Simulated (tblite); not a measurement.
**Run report: C₄H₉BO, saddle-point search**

C₄H₉BO, SMILES C=CB(C)OC, computed with GFN2-xTB saddle search (eigenvector following) and harmonic vibrations, gas phase (tblite 0.8.0).

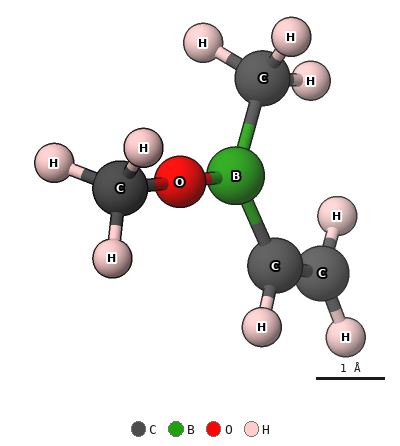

**Figure 1.** The structure as given in the input (ball-and-stick view, seen at a tilt). Bond lengths as drawn: B–C 1.59 to 1.61 Å, B–O 1.31 Å, C–C 1.33 Å, C–H 1.08 to 1.10 Å and C–O 1.37 Å.

## Input file
```
{"job": {"xc": "GFN2-xTB", "basis": "xTB", "kind": "saddle"}, "charge": 0, "multiplicity": 1}
C      2.169436    -1.365928     0.415916
C      0.856254    -1.177124     0.439129
B      0.075993     0.139586     0.018400
C      0.840526     1.526034    -0.261887
O     -1.223986     0.086264    -0.092702
C     -2.585917     0.023130    -0.237058
H      2.633286    -2.298700     0.703120
H      2.848348    -0.590405     0.100080
H      0.244646    -2.015221     0.762328
H      0.669268     1.857839    -1.283979
H      0.457899     2.311381     0.386893
H      1.912598     1.469457    -0.108631
H     -2.974357    -0.961857     0.062026
H     -3.066058     0.792531     0.380294
H     -2.857937     0.203012    -1.283930
```

The first line tells a small driver script what to run in tblite; the rest is the geometry in Å.

Hardware: 1 CPU thread, shared host.

Command:
```bash
OMP_NUM_THREADS=1 python <driver script> task.json out
```

## Log
```
step      E/eV     max force
  0    -501.23389   0.0132
  1    -501.23426   0.1199
  2    -501.23431   0.0137
  3    -501.23498   0.0554
  4    -501.23460   0.0191
  5    -501.23491   0.0127
  6    -501.23542   0.0200
  7    -501.23597   0.0338
  8    -501.23654   0.0514
  9    -501.23723   0.0344
 10    -501.23809   0.0682
 11    -501.23767   0.0192
 12    -501.23833   0.0257
 13    -501.23894   0.0323
 14    -501.23965   0.0305
 15    -501.24074   0.0387
 16    -501.24192   0.0328
 17    -501.24345   0.0635
 18    -501.24262   0.0200
 19    -501.24355   0.0260
 20    -501.24446   0.0331
 21    -501.24545   0.0248
 22    -501.24673   0.0433
 23    -501.24784   0.0543
 24    -501.24910   0.0692
 25    -501.25029   0.0765
 26    -501.25170   0.0380
 27    -501.25292   0.0841
 28    -501.25232   0.0232
 29    -501.25304   0.0331
 30    -501.25378   0.0374
 31    -501.25456   0.0240
 32    -501.25543   0.0491
 33    -501.25501   0.0114
 34    -501.25544   0.0211
 35    -501.25589   0.0234
 36    -501.25634   0.0141
 37    -501.25681   0.0333
 38    -501.25654   0.0091
 39    -501.25683   0.0121
 40    -501.25711   0.0112
 41    -501.25740   0.0147
 42    -501.25763   0.0238
 43    -501.25784   0.0205
 44    -501.25795   0.0418
 45    -501.25794   0.0099
 46    -501.25805   0.0071
 47    -501.25812   0.0197
 48    -501.25818   0.0167
 49    -501.25809   0.0466
 50    -501.25821   0.0097
 51    -501.25822   0.0057
 52    -501.25822   0.0014
lowest wavenumbers (cm-1): -329.1 41.5 54.4 79.1 99.6 188.9
```

## Trajectory as extended XYZ (Å, eV, eV/Å), 7 of the 12 frames kept, from step=0 to step=52
```
15
Properties=species:S:1:pos:R:3:forces:R:3 step=0 energy=-501.23389
C     2.1694   -1.3659    0.4159    0.0000   0.0030   0.0010
C     0.8563   -1.1771    0.4391    0.0000  -0.0010  -0.0020
B     0.0760    0.1396    0.0184   -0.0040  -0.0090   0.0050
C     0.8405    1.5260   -0.2619    0.0010  -0.0010   0.0020
O    -1.2240    0.0863   -0.0927   -0.0020   0.0130  -0.0010
C    -2.5859    0.0231   -0.2371   -0.0020  -0.0090   0.0010
H     2.6333   -2.2987    0.7031    0.0000   0.0040   0.0010
H     2.8483   -0.5904    0.1001    0.0000   0.0000  -0.0030
H     0.2446   -2.0152    0.7623   -0.0010   0.0010  -0.0030
H     0.6693    1.8578   -1.2840    0.0060  -0.0010  -0.0040
H     0.4579    2.3114    0.3869   -0.0030  -0.0020   0.0000
H     1.9126    1.4695   -0.1086    0.0040   0.0010   0.0000
H    -2.9744   -0.9619    0.0620    0.0000   0.0020   0.0000
H    -3.0661    0.7925    0.3803    0.0010  -0.0010   0.0000
H    -2.8579    0.2030   -1.2839    0.0000   0.0010   0.0020
15
Properties=species:S:1:pos:R:3:forces:R:3 step=9 energy=-501.23723
C     2.1722   -1.3575    0.4140   -0.0060   0.0070  -0.0030
C     0.8560   -1.1873    0.4109    0.0080  -0.0050   0.0010
B     0.0719    0.1366    0.0226   -0.0020   0.0000   0.0000
C     0.8428    1.5161   -0.2746    0.0050   0.0210  -0.0080
O    -1.2315    0.0938   -0.0478    0.0000   0.0010   0.0010
C    -2.5923    0.0338   -0.2054   -0.0030   0.0020   0.0000
H     2.6421   -2.2932    0.6808    0.0010   0.0010  -0.0020
H     2.8474   -0.5617    0.1424   -0.0110  -0.0110   0.0020
H     0.2473   -2.0433    0.6909    0.0090   0.0090  -0.0030
H     0.8255    1.7341   -1.3421    0.0090  -0.0090   0.0320
H     0.3533    2.3519    0.2224    0.0120  -0.0200  -0.0210
H     1.8819    1.5069    0.0389   -0.0270   0.0060  -0.0020
H    -2.9767   -0.9716    0.0225    0.0000   0.0040  -0.0020
H    -3.0784    0.7554    0.4628    0.0020  -0.0050  -0.0030
H    -2.8615    0.2861   -1.2383    0.0020   0.0000   0.0070
15
Properties=species:S:1:pos:R:3:forces:R:3 step=18 energy=-501.24262
C     2.1673   -1.3588    0.3755   -0.0040   0.0020  -0.0020
C     0.8535   -1.1803    0.4333    0.0040  -0.0010   0.0000
B     0.0655    0.1425    0.0513    0.0000   0.0000   0.0000
C     0.8443    1.5120   -0.2690    0.0030   0.0100  -0.0050
O    -1.2405    0.1094    0.0185   -0.0040  -0.0010   0.0010
C    -2.5932    0.0366   -0.1971   -0.0020   0.0000   0.0010
H     2.6451   -2.2923    0.6362    0.0000   0.0000  -0.0020
H     2.8311   -0.5720    0.0551   -0.0030  -0.0020  -0.0010
H     0.2536   -2.0260    0.7583    0.0020   0.0020  -0.0010
H     0.9655    1.6291   -1.3452    0.0080  -0.0070   0.0170
H     0.2857    2.3776    0.0806    0.0060  -0.0110  -0.0150
H     1.8347    1.5538    0.1733   -0.0150   0.0040   0.0020
H    -2.9647   -0.9900   -0.0596    0.0030   0.0060  -0.0020
H    -3.1160    0.6957    0.5061    0.0010  -0.0050  -0.0020
H    -2.8319    0.3625   -1.2172    0.0000   0.0010   0.0070
15
Properties=species:S:1:pos:R:3:forces:R:3 step=28 energy=-501.25232
C     2.1587   -1.3506    0.3536   -0.0010   0.0010  -0.0010
C     0.8460   -1.1758    0.4425    0.0010  -0.0010   0.0000
B     0.0554    0.1469    0.0696   -0.0010   0.0000   0.0000
C     0.8498    1.4958   -0.2930    0.0060   0.0110  -0.0070
O    -1.2534    0.1349    0.1005   -0.0010   0.0000   0.0000
C    -2.5963    0.0475   -0.1693   -0.0060   0.0010   0.0000
H     2.6463   -2.2811    0.6066    0.0000   0.0000  -0.0010
H     2.8102   -0.5616    0.0142   -0.0010  -0.0010  -0.0010
H     0.2554   -2.0202    0.7867    0.0010   0.0010   0.0000
H     1.1876    1.4628   -1.3281    0.0020  -0.0020   0.0230
H     0.2218    2.3776   -0.1880    0.0110  -0.0150  -0.0100
H     1.7322    1.6377    0.3246   -0.0180   0.0030  -0.0060
H    -2.9210   -1.0016   -0.2353    0.0020   0.0100  -0.0020
H    -3.1601    0.5378    0.6321    0.0040  -0.0080  -0.0060
H    -2.8328    0.5498   -1.1168    0.0000  -0.0020   0.0110
15
Properties=species:S:1:pos:R:3:forces:R:3 step=33 energy=-501.25501
C     2.1582   -1.3464    0.3548    0.0000   0.0000  -0.0010
C     0.8440   -1.1778    0.4328    0.0000   0.0000   0.0000
B     0.0533    0.1456    0.0631    0.0000   0.0000   0.0000
C     0.8525    1.4898   -0.3060    0.0030   0.0050  -0.0030
O    -1.2552    0.1387    0.1062   -0.0010   0.0000   0.0000
C    -2.5998    0.0524   -0.1554   -0.0040   0.0010   0.0010
H     2.6477   -2.2763    0.6064    0.0000   0.0000  -0.0010
H     2.8090   -0.5520    0.0272   -0.0010   0.0000  -0.0010
H     0.2538   -2.0266    0.7668    0.0000   0.0000   0.0000
H     1.2708    1.4146   -1.3083    0.0030  -0.0010   0.0110
H     0.2085    2.3657   -0.2888    0.0050  -0.0070  -0.0070
H     1.6831    1.6725    0.3701   -0.0100   0.0020  -0.0020
H    -2.9137   -0.9947   -0.2783    0.0020   0.0070  -0.0010
H    -3.1593    0.4886    0.6792    0.0030  -0.0050  -0.0040
H    -2.8528    0.6058   -1.0698    0.0000  -0.0010   0.0080
15
Properties=species:S:1:pos:R:3:forces:R:3 step=42 energy=-501.25763
C     2.1589   -1.3418    0.3578   -0.0010   0.0000   0.0000
C     0.8422   -1.1828    0.4118    0.0000   0.0000   0.0000
B     0.0518    0.1417    0.0448    0.0010   0.0000   0.0000
C     0.8569    1.4817   -0.3264    0.0110   0.0120  -0.0060
O    -1.2557    0.1397    0.0972   -0.0020   0.0000   0.0000
C    -2.6063    0.0600   -0.1325   -0.0030   0.0020   0.0000
H     2.6501   -2.2706    0.6100    0.0000   0.0000   0.0000
H     2.8101   -0.5391    0.0519    0.0000   0.0000   0.0000
H     0.2514   -2.0386    0.7265    0.0000   0.0000   0.0000
H     1.4076    1.3522   -1.2565   -0.0100   0.0050   0.0210
H     0.1964    2.3364   -0.4525    0.0150  -0.0150   0.0000
H     1.5869    1.7356    0.4388   -0.0160  -0.0020  -0.0160
H    -2.9136   -0.9775   -0.3280    0.0000   0.0050   0.0000
H    -3.1444    0.4221    0.7501    0.0030  -0.0040  -0.0050
H    -2.8924    0.6808   -0.9928    0.0010  -0.0030   0.0070
15
Properties=species:S:1:pos:R:3:forces:R:3 step=52 energy=-501.25822
C     2.1592   -1.3371    0.3795    0.0000   0.0000   0.0000
C     0.8406   -1.1864    0.3965    0.0000   0.0000   0.0000
B     0.0526    0.1387    0.0250    0.0000   0.0000   0.0000
C     0.8609    1.4745   -0.3546    0.0000   0.0000   0.0000
O    -1.2540    0.1407    0.0811    0.0000   0.0000   0.0000
C    -2.6098    0.0662   -0.1151    0.0010   0.0000   0.0000
H     2.6486   -2.2652    0.6374    0.0000   0.0000   0.0000
H     2.8141   -0.5273    0.1014    0.0000   0.0000   0.0000
H     0.2463   -2.0485    0.6866    0.0000   0.0000   0.0000
H     1.4723    1.3186   -1.2405    0.0000   0.0000   0.0000
H     0.1989    2.3130   -0.5546    0.0000   0.0000   0.0000
H     1.5358    1.7695    0.4450    0.0000   0.0000   0.0000
H    -2.9099   -0.9502   -0.4063    0.0000  -0.0010   0.0000
H    -3.1238    0.3262    0.8163    0.0000   0.0000   0.0010
H    -2.9319    0.7673   -0.8977    0.0000   0.0010  -0.0010
```

## Summary

- outcome: converged
- total energy: −501.2582 eV
- point group: C1
- wall time: 7.5 s
- peak memory: 0.2 GiB

Hardware used: one thread of Intel Xeon Platinum 8488C. The machine was shared with other jobs.
